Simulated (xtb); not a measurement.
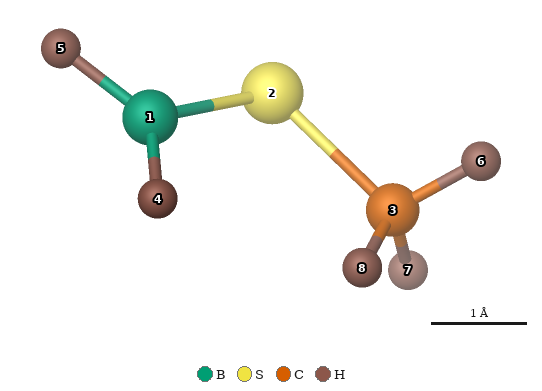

Fig. 1: The starting structure (ball-and-stick view, seen at a tilt; atoms are numbered from 1 in the order of the input).

# Geometry relaxation, with input and output: CH5BS (part 1 of 4)

System: CH5BS, SMILES BSC.
Method: GFN0-xTB (xtb 6.7.1 later snapshot).

The input holds or restrains some coordinates. The geometry comes from this level: PBE0-D4/def2-TZVP.

### The input (input.xyz)
```
8

B     -0.869900     0.955400    -0.908000
S      0.707800     0.854100    -0.159000
C      0.741400    -0.735700     0.702900
H     -1.667800     0.075300    -0.790300
H     -1.086100     1.947800    -1.532900
H      0.910600    -0.561000     1.765100
H      1.559600    -1.337000     0.307300
H     -0.203500    -1.256000     0.559200
```

### File xtb.inp
```
$chrg 0
$spin 0
$constrain
   force constant=0.5
   dihedral: 6, 3, 2, 1, -30.3
$end
```

Run on 1 thread of Arm Neoverse V1, 24 GiB of memory available, shared host.

Launch command:
```bash
xtb -o vtight --input xtb.inp --gfn0 -- input.xyz > input.out
```

### Log
```
* xtb version 6.7.1
   ID    Z sym.   atoms
    1    5 B      1
    2   16 S      2
    3    6 C      3
    4    1 H      4-8
constraining angle 6 3 2 1 to  -30.3000000°, actual value: -120.3333229°

           -------------------------------------------------
          |                Calculation Setup                |
           -------------------------------------------------

          program call               : xtb -o vtight --input xtb.inp --gfn0 -- input.xyz
          coordinate file            : input.xyz
          omp threads                :                     1

########################################################################
[WARNING] Please study the warnings concerning your input carefully
-1- prog_main_parseArguments: The use of '--gfn0' is discouraged, please use '--gfn 0' next time
########################################################################

           -------------------------------------------------
          |                 G F N 0 - x T B                 |
           -------------------------------------------------

      * Hamiltonian:
        H0-scaling (s, p, d)           2.000000    2.486800    2.270000
        zeta-weighting                 1.000000
      * Dispersion:
        s8                             2.850000
        a1                             0.800000
        a2                             4.600000
        s9                             0.000000
      * Repulsion:
        kExp                           1.500000
        rExp                           1.000000
      * Coulomb:
        alpha                          0.000000
        third order                    atomic
        anisotropic                    false
      * Polar bond correction:
        rad-shift                      0.053700
        strength                      -0.012900
        en-exp                         3.484700
        en-scale                       0.509700

          ...................................................
          :                      SETUP                      :
          :.................................................:
          :  # basis functions                  28          :
          :  # atomic orbitals                  27          :
          :  # shells                           17          :
          :  # electrons                        18          :
          :  electronic temp.          300.0000000     K    :
          :  accuracy                    1.0000000          :
          :  -> integral cutoff          0.2500000E+02      :
          :  -> integral neglect         0.1000000E-07      :
          ...................................................
  Checking positiv definite overlap ...  done.

         #    Occupation            Energy/Eh            Energy/eV
      -------------------------------------------------------------
         1        2.0000           -0.7454546             -20.2849
       ...           ...                  ...                  ...
         3        2.0000           -0.5424633             -14.7612
         4        2.0000           -0.5326081             -14.4930
         5        2.0000           -0.5256640             -14.3040
         6        2.0000           -0.5017552             -13.6535
         7        2.0000           -0.4728208             -12.8661
         8        2.0000           -0.4404358             -11.9849
         9        2.0000           -0.4134021             -11.2492 (HOMO)
        10                         -0.2402824              -6.5384 (LUMO)
        11                         -0.2059273              -5.6036
        12                         -0.1318900              -3.5889
        13                         -0.1172443              -3.1904
        14                         -0.1044027              -2.8409
       ...                                ...                  ...
        27                          0.5574579              15.1692
      -------------------------------------------------------------
                  HL-Gap            0.1731197 Eh            4.7108 eV
             Fermi-level            0.0000000 Eh            0.0000 eV

 EHT (total)                   0 d,  0 h,  0 min,  0.001 sec
 EHT setup                      ...        0 min,  0.000 sec (  2.550%)
 Coordination number            ...        0 min,  0.000 sec (  1.516%)
 EEQ model density              ...        0 min,  0.000 sec (  1.548%)
 D4 Dispersion                  ...        0 min,  0.000 sec (  5.996%)
 Integral evaluation            ...        0 min,  0.000 sec ( 23.688%)
 Cholesky factorization         ...        0 min,  0.000 sec (  1.801%)
 Zeroth order Hamiltonian       ...        0 min,  0.000 sec ( 14.462%)
 Gradient calculation           ...        0 min,  0.001 sec ( 41.504%)

         :::::::::::::::::::::::::::::::::::::::::::::::::::::
         ::                     SUMMARY                     ::
         :::::::::::::::::::::::::::::::::::::::::::::::::::::
         :: total energy              -8.992715841694 Eh    ::
         :: gradient norm              0.452655502521 Eh/a0 ::
         :: HOMO-LUMO gap              4.710826690955 eV    ::
         ::.................................................::
         :: H0 energy                 -9.588601655659 Eh    ::
         :: repulsion energy           0.106538617575 Eh    ::
         :: electrostat energy        -0.009515919241 Eh    ::
         :: -> Gsolv                   0.000000000000 Eh    ::
         ::    -> Gsasa                0.000000000000 Eh    ::
         ::    -> Gshift               0.000000000000 Eh    ::
         :: dispersion energy         -0.001427681176 Eh    ::
         :: short-range corr.         -0.000000000008 Eh    ::
         :: add. restraining           0.500290796814 Eh    ::
         :: total charge               0.000000000000 e     ::
         :::::::::::::::::::::::::::::::::::::::::::::::::::::

      -----------------------------------------------------------
     |                   =====================                   |
     |                        A N C O P T                        |
     |                   =====================                   |
     |               Approximate Normal Coordinate               |
     |                Rational Function Optimizer                |
      -----------------------------------------------------------

          ...................................................
          :                      SETUP                      :
          :.................................................:
          :   optimization level         verytight          :
          :   max. optcycles                   200          :
          :   ANC micro-cycles                  20          :
          :   degrees of freedom                18          :
          :.................................................:
          :   RF solver                   davidson          :
          :   write xtbopt.log                true          :
          :   linear?                        false          :
          :   energy convergence         0.1000000E-06 Eh   :
          :   grad. convergence          0.2000000E-03 Eh/α :
          :   maximum RF displ.          1.0000000          :
          :   Hlow (freq-cutoff)         0.1000000E-01      :
          :   Hmax (freq-cutoff)         5.0000000          :
          :   S6 in model hess.         20.0000000          :
          ...................................................

generating ANC from exact Hessian ...
Using Lindh-Hessian (1995)
 Shifting diagonal of input Hessian by    8.4385687721804645E-002
 Lowest  eigenvalues of input Hessian
    0.010000    0.062277    0.000000    0.000000    0.000000    0.000000
    0.000000    0.000000    0.084674    0.095119    0.101638    0.130896
    0.142815    0.168566    0.177670    0.207289    0.315920    0.428999
 Highest eigenvalues
    0.514685    0.909379    1.008833    1.068903    1.298892    1.424297

........................................................................
.............................. CYCLE    1 ..............................
........................................................................
     Diagonalization            ...        0 min,  0.000 sec
 * total energy  :    -8.9927158 Eh     change        0.0000000E+00 Eh
   gradient norm :     0.4526555 Eh/α   predicted     0.0000000E+00 (   0.00%)
   displ. norm   :     0.9185112 α      lambda       -0.3831192E+00
   maximum displ.:     0.7733323 α      in ANC's #1, #4, #5, ...

........................................................................
.............................. CYCLE    2 ..............................
........................................................................
     Diagonalization            ...        0 min,  0.000 sec
 * total energy  :    -9.3350600 Eh     change       -0.3423441E+00 Eh
   gradient norm :     0.2716683 Eh/α   predicted    -0.3531712E+00 (   3.16%)
   displ. norm   :     0.8568356 α      lambda       -0.2172044E+00
   maximum displ.:     0.8143620 α      in ANC's #1, #4, #5, ...

........................................................................
.............................. CYCLE    3 ..............................
........................................................................
     Diagonalization            ...        0 min,  0.000 sec
 * total energy  :    -9.3763265 Eh     change       -0.4126654E-01 Eh
   gradient norm :     0.2566316 Eh/α   predicted    -0.1883344E+00 ( 356.39%)
   displ. norm   :     0.3861898 α      lambda       -0.8003632E-01
   maximum displ.:     0.2542907 α      in ANC's #1, #3, #5, ...

........................................................................
.............................. CYCLE    4 ..............................
........................................................................
     Diagonalization            ...        0 min,  0.000 sec
 * total energy  :    -9.4234728 Eh     change       -0.4714628E-01 Eh
   gradient norm :     0.0746019 Eh/α   predicted    -0.4598659E-01 (  -2.46%)
   displ. norm   :     0.4120362 α      lambda       -0.2096291E-01
   maximum displ.:     0.2553758 α      in ANC's #3, #5, #2, ...

........................................................................
.............................. CYCLE    5 ..............................
........................................................................
     Diagonalization            ...        0 min,  0.000 sec
 * total energy  :    -9.4398248 Eh     change       -0.1635201E-01 Eh
   gradient norm :     0.0577437 Eh/α   predicted    -0.1226092E-01 ( -25.02%)
   displ. norm   :     0.6353753 α      lambda       -0.2278315E-01
   maximum displ.:     0.4603986 α      in ANC's #3, #5, #4, ...

........................................................................
.............................. CYCLE    6 ..............................
........................................................................
     Diagonalization            ...        0 min,  0.000 sec
 * total energy  :    -9.4572137 Eh     change       -0.1738894E-01 Eh
   gradient norm :     0.0746567 Eh/α   predicted    -0.1599038E-01 (  -8.04%)
   displ. norm   :     0.5452604 α      lambda       -0.1571785E-01
   maximum displ.:     0.3740332 α      in ANC's #3, #4, #5, ...

........................................................................
.............................. CYCLE    7 ..............................
........................................................................
     Diagonalization            ...        0 min,  0.000 sec
 * total energy  :    -9.4687515 Eh     change       -0.1153779E-01 Eh
   gradient norm :     0.0683639 Eh/α   predicted    -0.1019545E-01 ( -11.63%)
   displ. norm   :     0.4289331 α      lambda       -0.1234251E-01
   maximum displ.:     0.2524803 α      in ANC's #4, #3, #5, ...

........................................................................
.............................. CYCLE    8 ..............................
........................................................................
     Diagonalization            ...        0 min,  0.000 sec
 * total energy  :    -9.4784446 Eh     change       -0.9693031E-02 Eh
   gradient norm :     0.0591882 Eh/α   predicted    -0.7306661E-02 ( -24.62%)
   displ. norm   :     0.4475531 α      lambda       -0.1185216E-01
   maximum displ.:     0.2638178 α      in ANC's #4, #13, #3, ...
```

The xtb run behind this (8 atoms in its input) needed 0.05 s of wall time on one thread of Arm Neoverse V1. The machine was shared with other jobs.
